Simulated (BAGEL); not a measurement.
# CH5BS (SMILES BSC) at PBE0/def2-SVPD (density fitting with qzvpp-jkfit)

Aim: the energy change on altering one bond length of CH5BS at PBE0/def2-SVPD (density fitting with qzvpp-jkfit), from 2 runs. 

The calculation is run with BAGEL 1.2.2.

### Step 1. The structure to begin with

The species is CH5BS (8 atoms), meant as a singlet with charge 0. As SMILES, `BSC`. The coordinates come from a PBE0-D4/def2-TZVP relaxation.

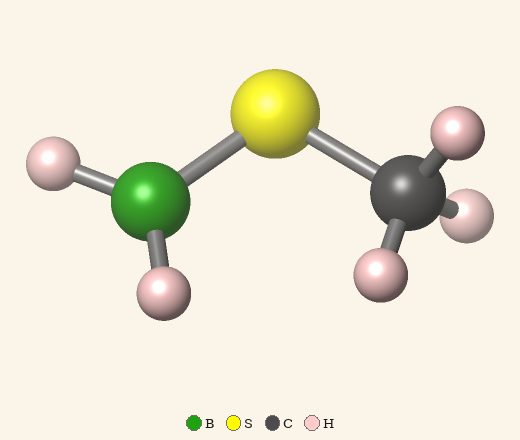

The structure, seen from a chosen angle (boron green, sulfur yellow, carbon dark grey, hydrogen pink).

### Step 2. A single-point energy at PBE0/def2-SVPD (density fitting with qzvpp-jkfit)

File job.json:

```json
{ "bagel": [

{
  "title": "molecule",
  "basis": "def2-svpd.json",
  "df_basis": "qzvpp-jkfit",
  "angstrom": "true",
  "geometry": [
    { "atom": "B", "xyz": [   -0.869900,    0.955400,   -0.908000 ] },
    { "atom": "S", "xyz": [    0.707800,    0.854100,   -0.159000 ] },
    { "atom": "C", "xyz": [    0.741400,   -0.735700,    0.702900 ] },
    { "atom": "H", "xyz": [   -1.667800,    0.075300,   -0.790300 ] },
    { "atom": "H", "xyz": [   -1.086100,    1.947800,   -1.532900 ] },
    { "atom": "H", "xyz": [    0.910600,   -0.561000,    1.765100 ] },
    { "atom": "H", "xyz": [    1.559600,   -1.337000,    0.307300 ] },
    { "atom": "H", "xyz": [   -0.203500,   -1.256000,    0.559200 ] }
  ]
},
{
  "title": "ks",
  "xc_func": "pbe0"
},
{
  "title": "print",
  "file": "orbitals.molden",
  "orbitals": "true"
}

]}
```

The basis set def2-SVPD is read from a file made from the Basis Set Exchange's data (not shown).

Launch:

```console
$ BAGEL_NUM_THREADS=1 BAGEL job.json > job.out
```

Log:

```text
* using 1 threads per process

  ===============================================================
  ===============================================================

  *** Geometry ***

  { "atom" : "B", "xyz" : [     -1.643873,      1.805444,     -1.715871 ] },
  { "atom" : "S", "xyz" : [      1.337548,      1.614015,     -0.300466 ] },
  { "atom" : "C", "xyz" : [      1.401043,     -1.390272,      1.328288 ] },
  { "atom" : "H", "xyz" : [     -3.151685,      0.142296,     -1.493451 ] },
  { "atom" : "H", "xyz" : [     -2.052432,      3.680809,     -2.896761 ] },
  { "atom" : "H", "xyz" : [      1.720785,     -1.060136,      3.335556 ] },
  { "atom" : "H", "xyz" : [      2.947217,     -2.526564,      0.580713 ] },
  { "atom" : "H", "xyz" : [     -0.384559,     -2.373496,      1.056735 ] },

  Number of auxiliary basis functions:      368

  Since a DF basis is specified, we compute 2- and 3-index integrals:
    o Being stored without compression. Storage requirement is 0.034 GB

  Number of basis functions:      107
  Number of electrons      :       32

    * METHOD: MOLECULE                             0.14

  *** Kohn-Sham DFT ***

    * Removing 13541 points whose weight is below 1.00e-10
    * Grid points: 105707

  === Nuclear Repulsion ===
    94.6542449087

       - DIIS with orbital gradients will be used.

  === KS iteration (pbe0 / def2-svpd.json) ===
      0       -424.23450565          0.11358244           0.39
      1       -357.46608497          0.16075487           0.38
      2       -418.54514124          0.07230799           0.37
      3       -450.88055072          0.09863829           0.37
      4       -453.24755164          0.10126421           0.37
      5       -452.26348443          0.10358162           0.38
      6       -450.57298628          0.11276555           0.38
      7       -453.62074870          0.09231994           0.38
      8       -432.60820641          0.14542219           0.38
      9       -463.56536403          0.02063971           0.38
     10       -463.62400840          0.01508911           0.38
     11       -463.75960596          0.00400294           0.37
     12       -463.76770683          0.00152135           0.38
     13       -463.76853044          0.00051818           0.39
     14       -463.76863709          0.00011648           0.38
     15       -463.76864283          0.00001426           0.37
     16       -463.76864295          0.00000275           0.37
     17       -463.76864295          0.00000147           0.38
     18       -463.76864295          0.00000031           0.39
     19       -463.76864295          0.00000008           0.38
     20       -463.76864295          0.00000005           0.38
     21       -463.76864295          0.00000002           0.37
     22       -463.76864295          0.00000001           0.37
    * SCF iteration converged.

    * Permanent dipole moment:
           (   -0.110120,     0.585214,    -0.360462) a.u.

    * METHOD: KS                                   9.21

    * METHOD: PRINT                                0.02

  ===============================================================
```

Run time: 9.6 s. Hardware: 1 thread of Arm Neoverse V2, shared host; peak memory 0.5 GiB.

### Step 3. The distorted shape at the same level

File input.json:

```json
{ "bagel": [

{
  "title": "molecule",
  "basis": "def2-svpd.json",
  "df_basis": "qzvpp-jkfit",
  "angstrom": true,
  "geometry": [
    { "atom": "B", "xyz": [      -0.696946,       0.161508,      -0.408097 ] },
    { "atom": "S", "xyz": [       0.880754,       0.060208,       0.340903 ] },
    { "atom": "C", "xyz": [       0.914354,      -1.529592,       1.202803 ] },
    { "atom": "H", "xyz": [      -1.494846,      -0.718592,      -0.290397 ] },
    { "atom": "H", "xyz": [      -1.086100,       1.947800,      -1.532900 ] },
    { "atom": "H", "xyz": [       1.083554,      -1.354892,       2.265003 ] },
    { "atom": "H", "xyz": [       1.732554,      -2.130892,       0.807203 ] },
    { "atom": "H", "xyz": [      -0.030546,      -2.049892,       1.059103 ] }
  ]
},

{
  "title": "ks",
  "xc_func": "pbe0"
},

{
  "title": "print",
  "file": "orbitals.molden",
  "orbitals": true
}

]}
```

The basis set def2-SVPD is read from a file made from the Basis Set Exchange's data (not shown).

Launch:

```console
$ BAGEL_NUM_THREADS=1 BAGEL input.json > input.out
```

Log:

```text
* using 1 threads per process

  ===============================================================
  ===============================================================

  *** Geometry ***

  { "atom" : "B", "xyz" : [     -1.317037,      0.305206,     -0.771192 ] },
  { "atom" : "S", "xyz" : [      1.664384,      0.113777,      0.644213 ] },
  { "atom" : "C", "xyz" : [      1.727879,     -2.890510,      2.272968 ] },
  { "atom" : "H", "xyz" : [     -2.824850,     -1.357942,     -0.548771 ] },
  { "atom" : "H", "xyz" : [     -2.052432,      3.680809,     -2.896761 ] },
  { "atom" : "H", "xyz" : [      2.047620,     -2.560375,      4.280235 ] },
  { "atom" : "H", "xyz" : [      3.274053,     -4.026802,      1.525393 ] },
  { "atom" : "H", "xyz" : [     -0.057724,     -3.873734,      2.001415 ] },

  Number of auxiliary basis functions:      368

  Since a DF basis is specified, we compute 2- and 3-index integrals:
    o Being stored without compression. Storage requirement is 0.034 GB

  Number of basis functions:      107
  Number of electrons      :       32

    * METHOD: MOLECULE                             0.14

  *** Kohn-Sham DFT ***

    * Removing 12820 points whose weight is below 1.00e-10
    * Grid points: 106428

  === Nuclear Repulsion ===
    92.5658630248

       - DIIS with orbital gradients will be used.

  === KS iteration (pbe0 / def2-svpd.json) ===
      0       -424.60703895          0.11145456           0.39
      1       -356.78933000          0.15304519           0.37
      2       -418.92815716          0.07173506           0.37
      3       -447.71085882          0.10394335           0.38
      4       -451.12036961          0.10398434           0.37
      5       -450.67433422          0.10211402           0.38
      6       -450.58584206          0.10570897           0.37
      7       -454.74624610          0.08814917           0.38
      8       -431.48266100          0.13969304           0.38
      9       -462.61991610          0.04005245           0.37
     10       -460.15756937          0.08800224           0.37
     11       -463.49542655          0.01794235           0.38
     12       -463.60151411          0.00895148           0.38
     13       -463.64076505          0.00419474           0.38
     14       -463.65281710          0.00063227           0.38
     15       -463.65315414          0.00010997           0.38
     16       -463.65316443          0.00004070           0.38
     17       -463.65316538          0.00001130           0.38
     18       -463.65316545          0.00000552           0.38
     19       -463.65316546          0.00000155           0.37
     20       -463.65316546          0.00000105           0.37
     21       -463.65316546          0.00000023           0.37
     22       -463.65316546          0.00000009           0.38
     23       -463.65316546          0.00000004           0.38
     24       -463.65316546          0.00000002           0.37
     25       -463.65316546          0.00000000           0.39
    * SCF iteration converged.

    * Permanent dipole moment:
           (   -0.349404,     1.102243,    -0.741634) a.u.

    * METHOD: KS                                  10.34

    * METHOD: PRINT                                0.02

  ===============================================================
```

It took 11 s on 1 thread of Arm Neoverse V2, shared host; peak memory 0.51 GiB.

### Step 4. Results

At PBE0/def2-SVPD (density fitting with qzvpp-jkfit):

| quantity | value |
| --- | --- |
| first shape: total energy | -463.76864 Eh |
| first shape: dipole moment | 1.77 D |
| first shape: HOMO energy | -7.91 eV |
| first shape: LUMO energy | -1.07 eV |
| first shape: HOMO–LUMO gap | 6.84 eV |
| distorted shape: total energy | -463.65317 Eh |
| distorted shape: dipole moment | 3.49 D |
| distorted shape: HOMO energy | -7.35 eV |
| distorted shape: LUMO energy | -1.47 eV |
| distorted shape: HOMO–LUMO gap | 5.87 eV |
| energy change with the B1–H5 bond stretched from 1.193 to 2.146 Å | 3.142 eV |

What this shows: With the B1–H5 bond stretched from 1.193 to 2.146 Å the energy rises by 3.14 eV (72 kcal/mol). The first shape isn't relaxed at this level, so the change isn't measured from a minimum.
